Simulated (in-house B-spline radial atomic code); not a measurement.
# Ce⁴⁷⁺: excited configurations

Aim: the energies of several excited configurations of Ce⁴⁷⁺ above a reference configuration, each from its own self-consistent run.

Program: in-house B-spline radial atomic code version 1. Level of theory: Dirac-Hartree-Fock, average of configuration, Fermi nucleus, basis-set limit. These are calculated values, not measurements, unless marked.

## (1) The atom as given

- element: cerium (Z = 58)
- charge: +47
- electrons: 11
- configuration: [Ne] 3s1
- Hamiltonian: Dirac-Coulomb
- nucleus: Fermi, rms radius 4.877 fm

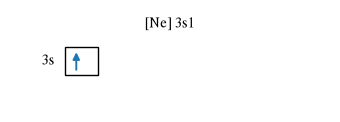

Occupation of the outer shells (arrows by Hund's rule).

The boxes draw the filling by Hund's rule, which heavy ions in jj coupling don't follow; these runs average over all states of the configuration.

Settings of the run:

```ini
Z = 58
electrons = 11.0
configuration = [Ne] 3s1
hamiltonian = dirac
method = hf
spin_polarised = False
nucleus = fermi
rms_radius = 4.8771
mass_number = 140
atomic_mass = 139.905448433
speed_of_light = 137.035999084
```

The reference is known from an earlier run: -6642.231169 hartree in all. Up to eight levels, counted from the top:

| orbital | occupation | energy (eV) | <r> (bohr) |
| --- | --- | --- | --- |
| 1s1/2 | 2 | -43996.3 | 0.02455 |
| 2s1/2 | 2 | -9718.11 | 0.1027 |
| 2p1/2 | 2 | -9374.35 | 0.08625 |
| 2p3/2 | 4 | -8908.69 | 0.09208 |
| 3s1/2 | 1 | -3967.68 | 0.2471 |

## (2) [Ne] 3p1

Changes to the settings of step 1:

```diff
@@ -2,3 +2,3 @@
 electrons = 11.0
-configuration = [Ne] 3s1
+configuration = [Ne] 3p1
 hamiltonian = dirac
```

The program writes no log. Results of the run, from its result record (rounded, main fields):

```text
{
  "status": "converged",
  "iterations": 7,
  "energy [hartree]": {"total": -6635.17208717, "kinetic": 7216.04171777, "nuclear": -14403.2994566, "coulomb": 654.455076089, "exact_exchange": -102.369424439},
  "breit [hartree]": {"gaunt": 6.564322, "retardation": -0.5877106, "frequency_dependence": -0.08243946},
  "qed [hartree]": {"self_energy": 5.49653, "uehling": -0.8166615, "wichmann_kroll": 0.02186405},
  "recoil [hartree]": 0.01977697,
  "total_with_corrections [hartree]": -6624.55640566,
  "orbitals [hartree, bohr; first row names the columns]": [
    ["name", "occ", "eps", "<r>"],
    ["1s1/2", 2.0, -1616.5329, 0.024547],
    ["2s1/2", 2.0, -356.83486, 0.10273],
    ["2p1/2", 2.0, -344.33753, 0.08627],
    ["2p3/2", 4.0, -327.23089, 0.092094],
    ["3p1/2", 0.33333, -141.72208, 0.23346],
    ["3p3/2", 0.66667, -137.2673, 0.24194]
  ],
  "sum_r [bohr^k]": {"-1": 248.3392, "1": 1.034594, "2": 0.1519365},
  "energy_minus_base [hartree]": 7.0590817,
  "energy_minus_base_with_corrections [hartree]": 7.01091891
}
```

Wall time 0.16 s (1 thread, shared host).

energy_minus_base is the energy less that of the reference run.

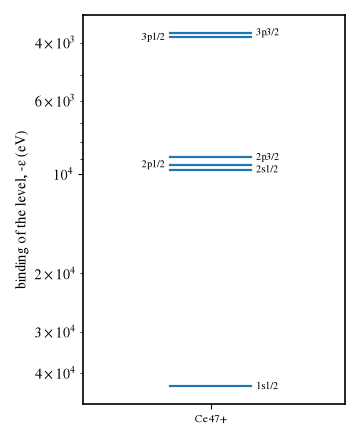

Orbital energies of this run on a logarithmic scale.

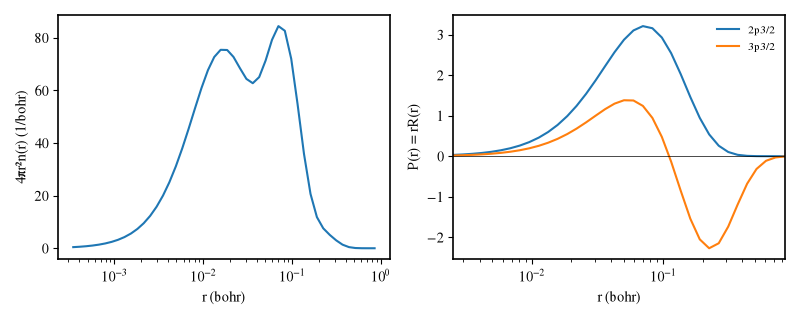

Radial density (left) and the radial functions of 2p3/2, 3p3/2 (right).

Clear maxima of the radial density (full grid of the record): 0.016, 0.070 bohr.

## (3) Configuration [He] 2s2 2p5 3s1 6s1

Changes to the settings of step 2:

```diff
@@ -2,3 +2,3 @@
 electrons = 11.0
-configuration = [Ne] 3p1
+configuration = [He] 2s2 2p5 3s1 6s1
 hamiltonian = dirac
```

From the record:

```text
{
  "status": "converged",
  "iterations": 11,
  "energy [hartree]": {"total": -6343.55029975, "kinetic": 6917.79589692, "nuclear": -13730.0197661, "coulomb": 557.105451153, "exact_exchange": -88.4318817386},
  "breit [hartree]": {"gaunt": 5.966267, "retardation": -0.5013175, "frequency_dependence": -0.06554693},
  "qed [hartree]": {"self_energy": 5.578003, "uehling": -0.8308191, "wichmann_kroll": 0.02222936},
  "recoil [hartree]": 0.01983429,
  "total_with_corrections [hartree]": -6333.3616499,
  "orbitals [hartree, bohr; first row names the columns]": [
    ["name", "occ", "eps", "<r>"],
    ["1s1/2", 2.0, -1628.246, 0.024528],
    ["2s1/2", 2.0, -364.11683, 0.10212],
    ["2p1/2", 1.6667, -352.88186, 0.085604],
    ["2p3/2", 3.3333, -335.5296, 0.09135],
    ["3s1/2", 1.0, -148.81355, 0.24548],
    ["6s1/2", 1.0, -34.769208, 1.0492]
  ],
  "sum_r [bohr^k]": {"-1": 236.7311, "1": 1.995147, "2": 1.376095},
  "energy_minus_base [hartree]": 298.680869,
  "energy_minus_base_with_corrections [hartree]": 298.205675
}
```

Run time: 0.28 s. Hardware: 1 thread, shared host.

## (4) Run with [He] 2s2 2p5 3s1 6g1

Changes to the settings of step 3:

```diff
@@ -2,3 +2,3 @@
 electrons = 11.0
-configuration = [He] 2s2 2p5 3s1 6s1
+configuration = [He] 2s2 2p5 3s1 6g1
 hamiltonian = dirac
```

From the record:

```text
{
  "status": "converged",
  "iterations": 7,
  "energy [hartree]": {"total": -6341.37060295, "kinetic": 6913.92755107, "nuclear": -13724.6431295, "coulomb": 557.676002371, "exact_exchange": -88.3310268837},
  "breit [hartree]": {"gaunt": 5.95491, "retardation": -0.4996948, "frequency_dependence": -0.0656524},
  "qed [hartree]": {"self_energy": 5.568257, "uehling": -0.8294908, "wichmann_kroll": 0.0221944},
  "recoil [hartree]": 0.01982805,
  "total_with_corrections [hartree]": -6331.2002521,
  "orbitals [hartree, bohr; first row names the columns]": [
    ["name", "occ", "eps", "<r>"],
    ["1s1/2", 2.0, -1628.2458, 0.024528],
    ["2s1/2", 2.0, -364.03028, 0.10211],
    ["2p1/2", 1.6667, -352.81805, 0.085594],
    ["2p3/2", 3.3333, -335.46079, 0.091339],
    ["3s1/2", 1.0, -149.15248, 0.24434],
    ["6g7/2", 0.44444, -32.106707, 0.91193],
    ["6g9/2", 0.55556, -32.073384, 0.91326]
  ],
  "sum_r [bohr^k]": {"-1": 236.6384, "1": 1.857396, "2": 1.080593},
  "energy_minus_base [hartree]": 300.860566,
  "energy_minus_base_with_corrections [hartree]": 300.367072
}
```

It took 0.29 s on 1 thread, shared host.

## (5) Configuration [He] 2s2 2p5 3s1 5d1

Changes to the settings of step 4:

```diff
@@ -2,3 +2,3 @@
 electrons = 11.0
-configuration = [He] 2s2 2p5 3s1 6g1
+configuration = [He] 2s2 2p5 3s1 5d1
 hamiltonian = dirac
```

From the record:

```text
{
  "status": "converged",
  "iterations": 7,
  "energy [hartree]": {"total": -6356.45915792, "kinetic": 6929.44461053, "nuclear": -13760.8098302, "coulomb": 563.397381612, "exact_exchange": -88.4913198502},
  "breit [hartree]": {"gaunt": 5.965379, "retardation": -0.5023454, "frequency_dependence": -0.06561444},
  "qed [hartree]": {"self_energy": 5.568051, "uehling": -0.8294293, "wichmann_kroll": 0.02219277},
  "recoil [hartree]": 0.01984765,
  "total_with_corrections [hartree]": -6346.2810762,
  "orbitals [hartree, bohr; first row names the columns]": [
    ["name", "occ", "eps", "<r>"],
    ["1s1/2", 2.0, -1627.618, 0.024528],
    ["2s1/2", 2.0, -363.47939, 0.10213],
    ["2p1/2", 1.6667, -352.24722, 0.085613],
    ["2p3/2", 3.3333, -334.89726, 0.091361],
    ["3s1/2", 1.0, -148.77846, 0.24449],
    ["5d3/2", 0.4, -47.318392, 0.69753],
    ["5d5/2", 0.6, -47.082735, 0.70151]
  ],
  "sum_r [bohr^k]": {"-1": 237.2619, "1": 1.644942, "2": 0.6993538},
  "energy_minus_base [hartree]": 285.772011,
  "energy_minus_base_with_corrections [hartree]": 285.286248
}
```

It took 0.26 s on 1 thread, shared host.

## (6) [He] 2s1 2p6 3s1 7p1

Changes to the settings of step 5:

```diff
@@ -2,3 +2,3 @@
 electrons = 11.0
-configuration = [He] 2s2 2p5 3s1 5d1
+configuration = [He] 2s1 2p6 3s1 7p1
 hamiltonian = dirac
```

From the record:

```text
{
  "status": "converged",
  "iterations": 14,
  "energy [hartree]": {"total": -6309.79024952, "kinetic": 6853.78776345, "nuclear": -13637.8785631, "coulomb": 561.496281116, "exact_exchange": -87.1957310362},
  "breit [hartree]": {"gaunt": 6.124815, "retardation": -0.5497746, "frequency_dependence": -0.08228197},
  "qed [hartree]": {"self_energy": 5.262651, "uehling": -0.7843417, "wichmann_kroll": 0.02100836},
  "recoil [hartree]": 0.01870125,
  "total_with_corrections [hartree]": -6299.7794719,
  "orbitals [hartree, bohr; first row names the columns]": [
    ["name", "occ", "eps", "<r>"],
    ["1s1/2", 2.0, -1627.1511, 0.024546],
    ["2s1/2", 1.0, -345.24323, 0.096614],
    ["2p1/2", 2.0, -351.94678, 0.085713],
    ["2p3/2", 4.0, -334.58677, 0.09149],
    ["3s1/2", 1.0, -169.29894, 0.24988],
    ["7p1/2", 0.33333, -24.622606, 1.4409],
    ["7p3/2", 0.66667, -24.295609, 1.4606]
  ],
  "sum_r [bohr^k]": {"-1": 235.1421, "1": 2.387026, "2": 2.506655},
  "energy_minus_base [hartree]": 332.440919,
  "energy_minus_base_with_corrections [hartree]": 331.787853
}
```

Wall time 0.37 s (1 thread, shared host).

## (7) Energies above the reference

| net move | configuration | energy above the reference (eV) | with Breit, QED, recoil (eV) | largest <r> (bohr) |
| --- | --- | --- | --- | --- |
| 3s → 3p | [Ne] 3p1 | 192.09 | 190.78 | 0.242 |
| 2p → 5d | [He] 2s2 2p5 3s1 5d1 | 7776.25 | 7763.03 | 0.702 |
| 2p → 6s | [He] 2s2 2p5 3s1 6s1 | 8127.52 | 8114.59 | 1.05 |
| 2p → 6g | [He] 2s2 2p5 3s1 6g1 | 8186.83 | 8173.40 | 0.913 |
| 2s → 7p | [He] 2s1 2p6 3s1 7p1 | 9046.18 | 9028.41 | 1.46 |

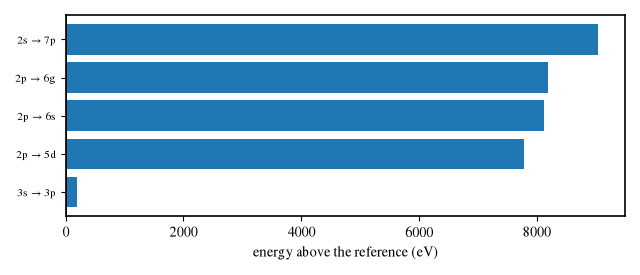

Energy of each configuration above the reference.

Quantum defects of the promoted electron, δ = n − ζ/√(−2ε) with ζ = 48 and ε its orbital energy in hartree:

| promotion | δ |
| --- | --- |
| 2p → 5d | 0.058 |
| 2p → 6s | 0.244 |
| 2p → 6g | 0.008 |
| 2s → 7p | 0.129 |

**Reading.** The lowest of them is 3s → 3p at 192.09 eV and the highest 2s → 7p at 9046.18 eV. 4 of them lie more than 2 % above the ionisation threshold that Koopmans' theorem gives (3967.68 eV), where such states can decay by emitting an electron. Of those tabulated, the defect is largest for 6s (0.24) and least for 6g (0.01); at this charge much of the defect is relativistic. Two partly filled shells share a symmetry and can mix in the average, which may lower the energy, for: 2p → 6s; 2s → 7p. These are averages over configurations, without correlation, not spectroscopic levels.
